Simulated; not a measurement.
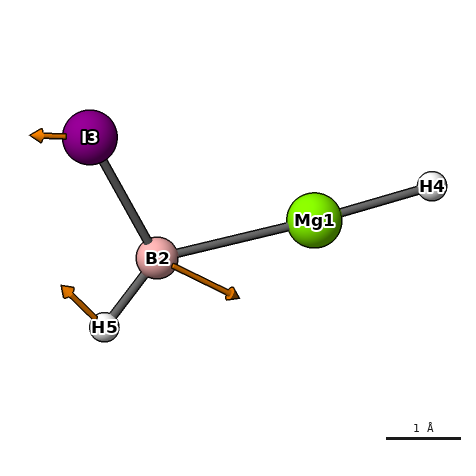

Arrows show the forces on the atoms, 3 Å of arrow for 1 eV/Å; forces under a tenth of the largest aren't drawn. Level of theory: r2SCAN-D4/def2-TZVPP.

### On which atom is the force largest, and how large is it?

On B2: 0.38 eV/Å.

### Along which bond is the force strongest?

B2–I3, now 2.146 Å: the forces push its atoms apart, so a first step downhill lengthens it.

List the force components in the frame of the picture (x right, y up, z towards the viewer), in eV/Å.

```csv
atom,Fx,Fy,Fz
Mg1,0.01,−0.03,−0.02
B2,0.31,−0.15,−0.17
I3,−0.17,0.01,0.06
H4,0.02,0.02,0.00
H5,−0.16,0.16,0.12
```

Cost: the run behind this (5 atoms in its input) took 6.5 s of wall time on 2 threads (processor not recorded). The program was a development build.
